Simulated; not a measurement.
# Calculations on SnHCl$_{4}$F

Part 1: Relaxation

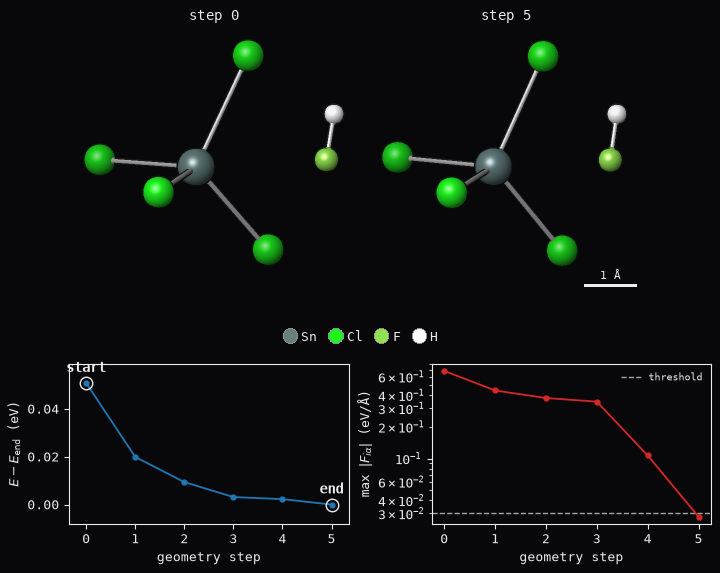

First and last geometry of a relaxation of SnHCl4F, with the history of the run. A ball-and-stick model, seen from a free direction.

The run was meant to prepare an end point of a later path (reaction) calculation, from a guessed geometry; whether the relaxed structure still is that end point isn't judged here.

Computed with RKS PBE0-D4/def2-SVP. Settings: no spin polarisation; force threshold 0.03 eV/Å; at most 50 steps.

What do the curves and the structures tell?

It converged. The largest move after the best rigid fit is that of the H atom, 0.22 Å. Largest moves by element: H 0.22 Å, F 0.19 Å, Cl 0.13 Å, Sn 0.13 Å. Among the contacts that change: F–Sn 3.066 → 2.748 Å, Cl–Sn 2.388 → 2.352 Å, F–H 0.924 → 0.932 Å, Cl–Sn 2.319 → 2.323 Å. Bond angles that change, for instance: Cl–Sn–Cl 105.4° → 103.3°. The energy falls by 0.051 eV in 5 geometry steps. The largest force component goes from 0.68 to 0.028 eV/Å.

```
step  E − E(0), eV  largest force component, eV/Å
   0        0.0000                         0.6845
   1       -0.0309                         0.4453
   2       -0.0414                         0.3774
   3       -0.0477                         0.3486
   4       -0.0486                         0.1071
   5       -0.0508                         0.0280
```

Limits of the set-up: the start holds two separate molecules, 2.6 Å apart at their closest, whose relative position is a soft coordinate.

Part 2: Relaxation

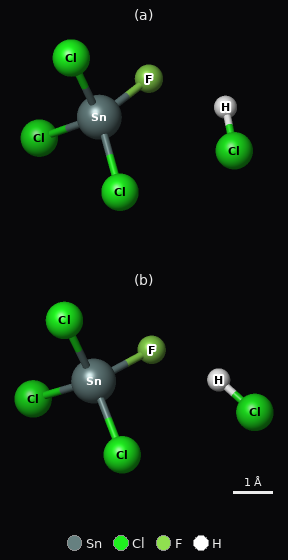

The structure of SnHCl$_{4}$F before (top) and after (bottom) a relaxation, at one scale.

A ball-and-stick model, seen at a tilt.

The run was meant to prepare an end point of a later path (reaction) calculation, from a guessed geometry; whether the relaxed structure still is that end point isn't judged here.

Level of theory: RKS PBE0-D4/def2-SVP. (no spin polarisation; force threshold 0.03 eV/Å; at most 50 steps)

Summarise the run.

Answer. The energy falls by 0.141 eV in 6 geometry steps. Largest force component: 1.2 eV/Å at the start, 0.03 eV/Å at the end. A Cl atom moves most after the best rigid fit: 0.57 Å. By element the largest moves are Cl 0.57 Å, H 0.32 Å, F 0.19 Å, Sn 0.15 Å. Some distances before and after: Cl–H 1.331 → 1.293 Å, F–Sn 1.898 → 1.935 Å, Cl–Sn 2.307 → 2.300 Å. Among the angles between lasting bonds that change: Cl–Sn–F 122.4° → 108.2°, Cl–Sn–Cl 107.5° → 111.9°, Cl–Sn–F 102.5° → 106.2°. The run took 20 s on 4 threads of Arm Neoverse V1 (shared host), peak memory 0.34 GiB.

Part 3: Path

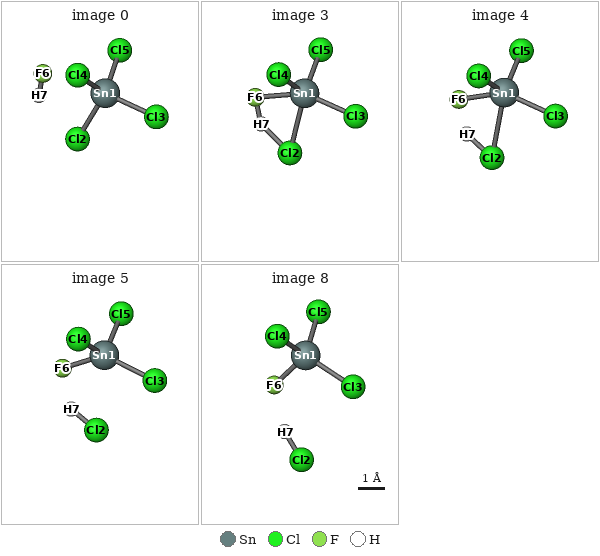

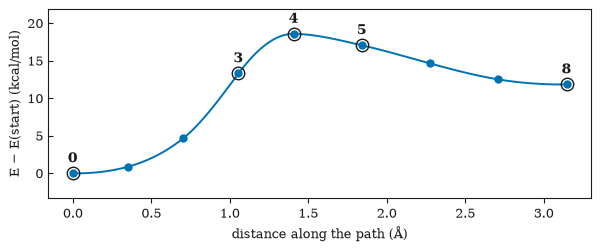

NEB run on SnHCl$_{4}$F, made up at the start of SnCl₄ and HF. Images are numbered from 0 (start) to 8 (end). The picture is a ball-and-stick view, seen at a tilt.

All numbers below come from RKS PBE0-D4/def2-SVP. Settings: 7 movable images; climbing image; force threshold 0.05 eV/Å; iteration limit 60; starting path through a guess of the saddle point.

### Read off the barrier and say what moves.

Breaking: F6–H7 (0.93 → 1.41 at the top → 1.90 Å), Sn1–Cl2 (2.35 → 2.78 at the top → 4.29 Å). Forming: Cl2–H7 (2.31 → 1.38 at the top → 1.29 Å), Sn1–F6 (2.75 → 2.03 at the top → 1.94 Å). The energy climbs by 18.6 kcal/mol to image 4 and then falls by 6.7 kcal/mol, so the end point sits at +11.8 kcal/mol. The band converged in 11 iterations. The largest component of the band force went from 4.6 to 0.012 eV/Å. The climbing image converged on the top of the path. Its vibrational analysis gives 2 imaginary modes over 30i cm⁻¹, so it isn't confirmed as a transition state.

Limits of the set-up: the start holds two separate molecules, 2.3 Å apart at their closest, whose relative position is a soft coordinate.

Cost: 3.5 min on 4 threads of Arm Neoverse V1, with other jobs on the host, peak memory 0.37 GiB.
